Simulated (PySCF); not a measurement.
# CoCl₅ (-2): ligand-field states, spin distribution

Aim: compute the ligand-field states, spin distribution of CoCl₅ (-2).

Computed with PySCF 2.14.0 and routines of our own; the level stands in each step. Atoms count from 0.

### Step 1. The system as given

6 atoms, charge -2, states of the metal's open shell are computed; geometry from: model start, shaken.

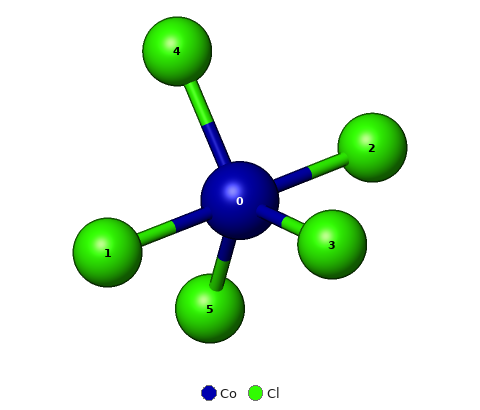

The starting geometry (cobalt blue, chlorine green); sticks join atoms by distance alone.

### Step 2. Optimising the geometry at PBE0-D3(BJ)/def2-TZVP

Job settings and geometry (Å):

```
{"job": {"xc": "PBE0", "basis": "def2-TZVP", "d3": "d3bj", "grid": 1, "maxiter": 45, "solvent": "water", "kind": "geom"}, "charge": -2, "metal": "Co", "open_shell": "d6"}
Co     0.000020     0.004480    -0.004110
Cl    -0.013360    -0.006820     2.245130
Cl     0.000900     0.020100    -2.267380
Cl     2.250690     0.007350     0.005350
Cl    -1.128420     1.943260    -0.000440
Cl    -1.119570    -1.977380    -0.006860
```

Command:

```
$ OMP_NUM_THREADS=1 python lf_run.py task.json out
```

One launch serves the whole session: the jobs run in the order shown.

The log of the run:

```text
step   0  E = -3683.38041133  max force = 0.021518
step   1  E = -3683.38416564  max force = 0.008287
step   2  E = -3683.38514836  max force = 0.002934
step   3  E = -3683.38555186  max force = 0.001918
step   4  E = -3683.38568908  max force = 0.001008
step   5  E = -3683.38572723  max force = 0.000967
step   6  E = -3683.38574707  max force = 0.000774
step   7  E = -3683.38578234  max force = 0.001599
step   8  E = -3683.38572770  max force = 0.002742
step   9  E = -3683.38584008  max force = 0.001440
step  10  E = -3683.38591782  max force = 0.000994
step  11  E = -3683.38599345  max force = 0.002935
step  12  E = -3683.38601304  max force = 0.003057
step  13  E = -3683.38603495  max force = 0.001380
step  14  E = -3683.38605299  max force = 0.001123
step  15  E = -3683.38603709  max force = 0.001154
step  16  E = -3683.38602811  max force = 0.000724
step  17  E = -3683.38605058  max force = 0.000397
step  18  E = -3683.38606051  max force = 0.000264
optimisation converged
```

Run time: 20 min. Hardware: 1 thread of Arm Neoverse V2, shared host; peak memory 1.4 GiB.

The steps of the relaxation: (the energy doesn't fall at every step)

```csv
step,energy from step 0 (eV),largest force component (eV/Å)
0,0.0000,1.1065
1,-0.1022,0.4261
2,-0.1289,0.1509
3,-0.1399,0.0986
4,-0.1436,0.0518
5,-0.1447,0.0497
6,-0.1452,0.0398
7,-0.1462,0.0822
8,-0.1447,0.1410
9,-0.1477,0.0740
10,-0.1498,0.0511
11,-0.1519,0.1509
12,-0.1524,0.1572
13,-0.1530,0.0710
14,-0.1535,0.0577
15,-0.1531,0.0593
16,-0.1528,0.0372
17,-0.1535,0.0204
18,-0.1537,0.0136
```

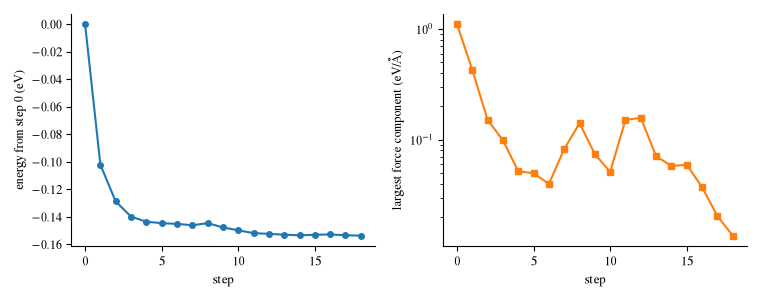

Energy and largest force along the relaxation.

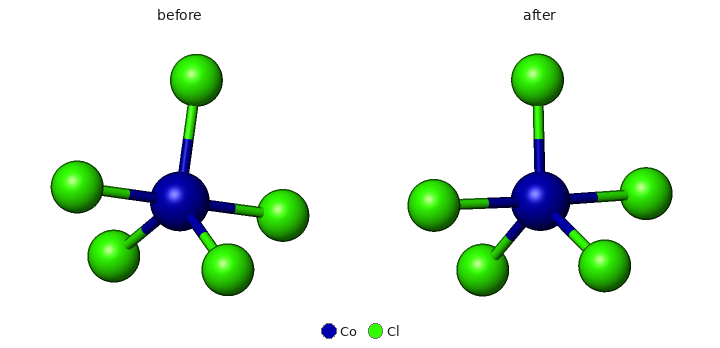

The geometry before (left) and after (right).

Close pairs (by a distance rule), those that changed most:

```csv
bond,before (Å),after (Å),change (Å)
Co0–Cl1,2.249,2.409,+0.160
Co0–Cl2,2.263,2.410,+0.147
Co0–Cl5,2.276,2.246,-0.030
Co0–Cl4,2.243,2.223,-0.020
Co0–Cl3,2.251,2.258,+0.007
```

The end geometry:

```csv
atom,x (Å),y (Å),z (Å)
Co0,-0.0286,0.0151,-0.0005
Cl1,0.2700,-0.2220,2.3786
Cl2,-0.3813,0.2832,-2.3693
Cl3,2.2065,0.1316,-0.3003
Cl4,-1.2237,1.8555,0.3568
Cl5,-0.8526,-2.0724,-0.0937
```

```csv
at the end point,value
point group (found at 0.08 Å tolerance),Cs
"rotational constants (GHz, main isotopes)","0.958, 0.772, 0.738"
⟨S²⟩,6.012
```

### Step 3. Ligand-field states: state-averaged CASSCF in water

Job settings and geometry (Å):

```
{"job": {"kind": "lf", "basis": {"metal": "x2c-TZVPall", "ligand": "x2c-SVPall"}, "nevpt": true, "solvent": "water"}, "charge": -2, "metal": "Co", "open_shell": "d6"}
Co     0.000000     0.000000     0.000000
Cl    -0.025981     0.017985     2.409470
Cl    -0.025981     0.017985    -2.409470
Cl     2.256408    -0.089108     0.000000
Cl    -1.059141     1.954799     0.000000
Cl    -0.991181    -2.015662    -0.000000
```

With the program's defaults for keys left out, this is: state-averaged CASSCF of the metal d shell, SC-NEVPT2 on the averaged canonical orbitals, state-interaction spin-orbit coupling.

The log of the run:

```text
basis functions 138, electrons 114, active (6e, 5o)
stage 1: DIIS on the effective Fock matrix, level shift 0.30
cycle   1  E = -3687.3076735685  dE = -3.687e+03  max|g| = 4.165e+00
cycle   2  E = -3693.3721101258  dE = -6.064e+00  max|g| = 1.960e+00
cycle   3  E = -3695.2603032447  dE = -1.888e+00  max|g| = 1.619e+00
cycle   4  E = -3694.7172885021  dE =  5.430e-01  max|g| = 7.470e-01
cycle   5  E = -3695.1580635038  dE = -4.408e-01  max|g| = 4.152e-01
cycle   6  E = -3695.3163501189  dE = -1.583e-01  max|g| = 3.642e-01
cycle   7  E = -3695.4037937332  dE = -8.744e-02  max|g| = 3.181e-01
cycle   8  E = -3695.4835182121  dE = -7.972e-02  max|g| = 3.363e-01
cycle   9  E = -3695.5219882125  dE = -3.847e-02  max|g| = 3.919e-01
cycle  10  E = -3695.5515550584  dE = -2.957e-02  max|g| = 3.468e-01
cycle  11  E = -3695.6038452021  dE = -5.229e-02  max|g| = 2.976e-01
...
cycle  37  E = -3695.8241283849  dE = -3.302e-02  max|g| = 9.857e-02
cycle  39  E = -3695.8895248327  dE = -6.540e-02  max|g| = 8.242e-02
cycle  40  E = -3695.9160813060  dE = -2.656e-02  max|g| = 5.240e-02
cycle  42  E = -3695.9200133749  dE = -3.932e-03  max|g| = 5.079e-02
cycle  43  E = -3695.9213194707  dE = -1.306e-03  max|g| = 2.440e-02
cycle  44  E = -3695.9218602564  dE = -5.408e-04  max|g| = 1.828e-03
cycle  45  E = -3695.9218758212  dE = -1.556e-05  max|g| = 8.311e-04
cycle  46  E = -3695.9218780472  dE = -2.226e-06  max|g| = 2.109e-04
cycle  47  E = -3695.9218781368  dE = -8.957e-08  max|g| = 3.624e-05
cycle  48  E = -3695.9218781508  dE = -1.407e-08  max|g| = 1.037e-05
cycle  49  E = -3695.9218781514  dE = -5.807e-10  max|g| = 5.043e-06
converged average energy = -3695.9218781514

 mult deg   label        CASSCF/cm-1   NEVPT2/cm-1
   5   1   5A''                0.0           0.0
   5   1   5A''              417.4         501.9
   3   1   3A'             14599.6        3635.5
   5   1   5A'              2363.7        6094.6
   5   1   5A'              3044.1        7412.8
   3   1   3A''            17926.2       12403.0
   1   1   1A'             24365.4       12588.6
   1   1   1A'             24537.2       13182.8
   3   1   3A''            18784.9       13368.8
   3   1   3A''            18558.0       13829.0
   3   1   3A''            19225.7       14824.4
   5   1   5A'              7918.0       15809.0
   1   1   1A'             26863.1       16514.1
   3   1   3A''            21119.4       19866.0
   3   1   3A''            21188.4       19981.7
   3   1   3A'             22606.0       21122.4
   3   1   3A''            24084.3       21290.0
   3   1   3A''            24461.5       21798.8
   3   1   3A'             23382.8       22650.9
   3   1   3A''            25823.9       24113.8
   3   1   3A''            26360.6       24465.7
   1   1   1A''            29311.0       24829.6
   1   1   1A''            30304.2       25810.6
   1   1   1A''            30010.8       26306.1
   3   1   3A''            26882.7       26454.5
   3   1   3A''            27363.0       26795.7
   3   1   3A'             26357.5       27090.4
   1   1   1A''            31005.0       27472.3
   3   1   3A'             26794.0       28918.7
   3   1   3A'             27405.7       29236.4
   3   1   3A'             27701.9       29242.8
   1   1   1A''            31660.1       29792.9
   1   1   1A''            31620.7       29987.8
   3   1   3A'             27985.3       30495.1
   3   1   3A''            34113.1       31276.2
   3   1   3A''            34000.4       32093.9
   3   1   3A'             30607.6       32580.1
   3   1   3A'             31055.1       33048.7
   3   1   3A'             31152.4       33241.5
   1   1   1A'             33787.4       33417.2
   1   1   1A'             34443.8       34464.0
   1   1   1A''            37345.7       34764.6
   1   1   1A''            38335.8       36279.8
   3   1   3A'             33181.3       36299.4
   3   1   3A'             33655.8       37837.8
   3   1   3A'             33731.3       37850.8
   3   1   3A''            34814.0       39798.1
   1   1   1A'             37782.9       39932.3
   3   1   3A'             39348.2       40214.3
   1   1   1A''            41991.9       40274.5
   1   1   1A'             37924.8       40362.2
   1   1   1A'             38943.3       40440.0
   3   1   3A'             39730.2       40707.7
   3   1   3A''            35023.5       41106.4
   1   1   1A'             39519.8       41422.7
   1   1   1A'             40123.9       41881.8
   1   1   1A''            43169.8       41960.4
   1   1   1A''            42724.3       42576.7
   1   1   1A'             45790.6       42730.4
   1   1   1A''            43013.2       43520.0

spin-orbit levels / cm-1
      0.00  x1  5A'' 0.87 5A'' 0.13
      3.31  x1  5A'' 0.85 5A'' 0.14
     52.46  x1  5A'' 0.95 5A'' 0.03
     86.97  x1  5A'' 0.93 5A'' 0.07
    100.28  x1  5A'' 0.98
    589.85  x1  5A'' 0.97
    592.48  x1  5A'' 0.95
    671.00  x1  5A'' 0.93 5A'' 0.07
    699.64  x1  5A'' 0.84 5A'' 0.14
    711.62  x1  5A'' 0.86 5A'' 0.12
   3782.17  x1  3A' 0.97
   3879.52  x1  3A' 0.97
   3883.00  x1  3A' 0.97
   6024.27  x1  5A' 0.89 5A' 0.10
   6024.37  x1  5A' 0.89 5A' 0.10
   6185.57  x1  5A' 0.96 5A' 0.03
   6189.49  x1  5A' 0.96 5A' 0.03
   6245.45  x1  5A' 0.99
   7559.12  x1  5A' 0.99
   7589.75  x1  5A' 0.96 5A' 0.03
   7593.52  x1  5A' 0.96 5A' 0.03
   7676.05  x1  5A' 0.89 5A' 0.10
   7676.13  x1  5A' 0.89 5A' 0.10
  11989.49  x1  1A' 0.43 3A'' 0.42 3A'' 0.09
  12207.80  x1  3A'' 0.63 1A' 0.21 3A'' 0.07
  12589.20  x1  3A'' 0.99
  12921.60  x1  3A'' 0.52 1A' 0.31 3A'' 0.12
  13133.96  x1  1A' 0.32 3A'' 0.29 3A'' 0.29
  13542.51  x1  3A'' 0.99
  13694.24  x1  3A'' 0.68 1A' 0.22 3A'' 0.05
```

Run time: 16 s. Hardware: 1 thread of Arm Neoverse V2, shared host; peak memory 0.67 GiB.

Key values:

```csv
quantity,value
spin-orbit constant ζ,513 cm⁻¹
```

Powder susceptibility:

```csv
T (K),χT (cm³ K/mol),μ(eff)
2,1.880,3.88
5,2.570,4.53
10,2.834,4.76
20,3.098,4.98
30,3.262,5.11
50,3.427,5.24
75,3.501,5.29
100,3.527,5.31
150,3.547,5.33
200,3.555,5.33
250,3.555,5.33
300,3.550,5.33
```

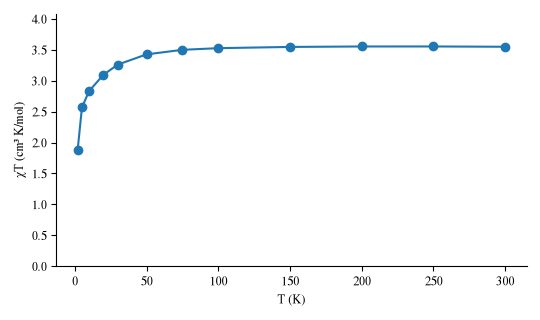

χT against temperature.

Orbitals, density, ELF and potential are computed afterwards from the orbital file.

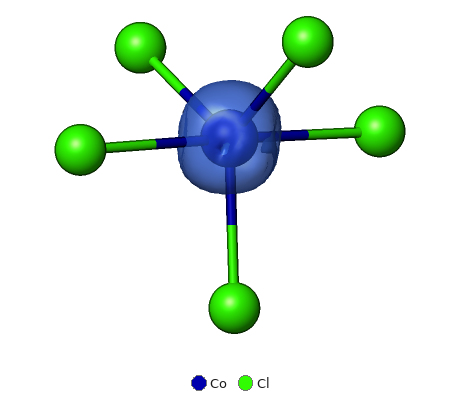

Spin density at ±0.4 e/Å³ (alpha excess blue, beta excess red).

In these pictures sticks join atoms by distance alone, so bonds to metals can be missing or extra.

### Step 4. Spin distribution: unrestricted DFT, spin states

Job settings and geometry (Å):

```
{"job": {"kind": "spin", "xc": "BP86"}, "charge": -2, "metal": "Co", "open_shell": "d6"}
Co     0.000000     0.000000     0.000000
Cl    -0.025981     0.017985     2.409470
Cl    -0.025981     0.017985    -2.409470
Cl     2.256408    -0.089108     0.000000
Cl    -1.059141     1.954799     0.000000
Cl    -0.991181    -2.015662    -0.000000
```

Level: unrestricted DFT energies of the spin multiplicities at one geometry, beside CASSCF and NEVPT2 of the metal shell.

The log of the run:

```text
multiplicity 5
final grid: 72024 points
cycle   1  E = -3698.3831987598  dE =  3.079e+00  |g| = 3.215e+00  |ddm| = 1.934e+00
cycle   2  E = -3674.0266280213  dE =  2.436e+01  |g| = 7.563e+00  |ddm| = 1.549e+01
cycle   3  E = -3700.9403319633  dE = -2.691e+01  |g| = 1.514e+00  |ddm| = 1.532e+01
cycle   4  E = -3701.3707456939  dE = -4.304e-01  |g| = 7.784e-01  |ddm| = 9.240e-01
cycle   5  E = -3701.1410337658  dE =  2.297e-01  |g| = 1.182e+00  |ddm| = 1.182e+00
cycle   6  E = -3701.5477062429  dE = -4.067e-01  |g| = 3.331e-01  |ddm| = 1.101e+00
cycle   7  E = -3701.5888919101  dE = -4.119e-02  |g| = 9.602e-02  |ddm| = 5.139e-01
cycle   8  E = -3701.5932737774  dE = -4.382e-03  |g| = 4.052e-02  |ddm| = 1.732e-01
cycle   9  E = -3701.5937341509  dE = -4.604e-04  |g| = 2.436e-02  |ddm| = 4.779e-02
cycle  10  E = -3701.5939778575  dE = -2.437e-04  |g| = 1.777e-03  |ddm| = 2.610e-02
cycle  11  E = -3701.5939780722  dE = -2.147e-07  |g| = 2.538e-03  |ddm| = 6.048e-03
cycle  12  E = -3701.5939805340  dE = -2.462e-06  |g| = 1.260e-03  |ddm| = 4.150e-03
cycle  13  E = -3701.5939817422  dE = -1.208e-06  |g| = 7.240e-04  |ddm| = 4.379e-03
cycle  14  E = -3701.5939831345  dE = -1.392e-06  |g| = 6.307e-04  |ddm| = 7.529e-03
cycle  15  E = -3701.5939862588  dE = -3.124e-06  |g| = 4.860e-04  |ddm| = 2.373e-02
cycle  16  E = -3701.5939877589  dE = -1.500e-06  |g| = 2.607e-04  |ddm| = 2.419e-02
cycle  17  E = -3701.5939876979  dE =  6.105e-08  |g| = 1.667e-04  |ddm| = 3.795e-03
converged SCF energy = -3701.5939876979
multiplicity 3
final grid: 72024 points
cycle   1  E = -3699.8335532947  dE =  1.617e+00  |g| = 2.470e+00  |ddm| = 1.609e+00
cycle   2  E = -3678.0791791441  dE =  2.175e+01  |g| = 6.291e+00  |ddm| = 1.422e+01
cycle   3  E = -3701.0013979915  dE = -2.292e+01  |g| = 1.407e+00  |ddm| = 1.418e+01
cycle   4  E = -3699.6441052425  dE =  1.357e+00  |g| = 2.237e+00  |ddm| = 2.330e+00
cycle   5  E = -3701.5288139603  dE = -1.885e+00  |g| = 3.353e-01  |ddm| = 1.668e+00
cycle   6  E = -3701.5350781828  dE = -6.264e-03  |g| = 3.095e-01  |ddm| = 1.364e+00
cycle   7  E = -3701.5957629045  dE = -6.068e-02  |g| = 7.551e-02  |ddm| = 6.991e-01
cycle   8  E = -3701.5969120527  dE = -1.149e-03  |g| = 9.069e-02  |ddm| = 1.504e-01
cycle   9  E = -3701.5984644959  dE = -1.552e-03  |g| = 6.738e-02  |ddm| = 7.276e-02
cycle  10  E = -3701.5994302135  dE = -9.657e-04  |g| = 3.016e-02  |ddm| = 4.156e-02
cycle  11  E = -3701.5997297129  dE = -2.995e-04  |g| = 1.454e-02  |ddm| = 3.637e-02
cycle  12  E = -3701.5998018855  dE = -7.217e-05  |g| = 1.512e-03  |ddm| = 1.018e-02
cycle  13  E = -3701.5998028866  dE = -1.001e-06  |g| = 7.743e-04  |ddm| = 2.770e-03
cycle  14  E = -3701.5998030954  dE = -2.088e-07  |g| = 4.156e-04  |ddm| = 1.281e-03
converged SCF energy = -3701.5998030954
multiplicity 1
final grid: 72024 points
cycle   1  E = -3699.2673541528  dE =  2.135e+00  |g| = 2.717e+00  |ddm| = 1.813e+00
cycle   2  E = -3676.7998303739  dE =  2.247e+01  |g| = 6.710e+00  |ddm| = 1.499e+01
cycle   3  E = -3701.1785866881  dE = -2.438e+01  |g| = 6.507e-01  |ddm| = 1.492e+01
cycle   4  E = -3700.9465854785  dE =  2.320e-01  |g| = 9.878e-01  |ddm| = 2.716e+00
cycle   5  E = -3701.2770070562  dE = -3.304e-01  |g| = 7.207e-01  |ddm| = 1.714e+00
cycle   6  E = -3701.5578036214  dE = -2.808e-01  |g| = 1.726e-01  |ddm| = 1.436e+00
cycle   7  E = -3701.5664540252  dE = -8.650e-03  |g| = 8.390e-02  |ddm| = 5.999e-01
cycle   8  E = -3701.5672719429  dE = -8.179e-04  |g| = 5.588e-02  |ddm| = 9.120e-01
cycle   9  E = -3701.5689917989  dE = -1.720e-03  |g| = 3.565e-02  |ddm| = 1.037e+00
cycle  10  E = -3701.5703696376  dE = -1.378e-03  |g| = 1.359e-02  |ddm| = 4.871e-01
cycle  11  E = -3701.5703870294  dE = -1.739e-05  |g| = 7.848e-03  |ddm| = 8.005e-02
cycle  12  E = -3701.5703640914  dE =  2.294e-05  |g| = 8.402e-03  |ddm| = 2.215e-01
cycle  13  E = -3701.5704419786  dE = -7.789e-05  |g| = 3.008e-03  |ddm| = 1.712e-01
cycle  14  E = -3701.5704464140  dE = -4.435e-06  |g| = 1.993e-03  |ddm| = 8.766e-02
cycle  15  E = -3701.5704804926  dE = -3.408e-05  |g| = 2.287e-03  |ddm| = 5.172e-02
cycle  16  E = -3701.5708301453  dE = -3.497e-04  |g| = 8.424e-03  |ddm| = 7.928e-02
cycle  17  E = -3701.5704536265  dE =  3.765e-04  |g| = 4.224e-04  |ddm| = 1.096e-01
cycle  18  E = -3701.5704537096  dE = -8.306e-08  |g| = 1.173e-04  |ddm| = 7.994e-03
converged SCF energy = -3701.5704537096
```

Wall time 28 s (1 thread of Arm Neoverse V2, shared host); peak memory 0.67 GiB.

(Part 1 of 3 ends here.)
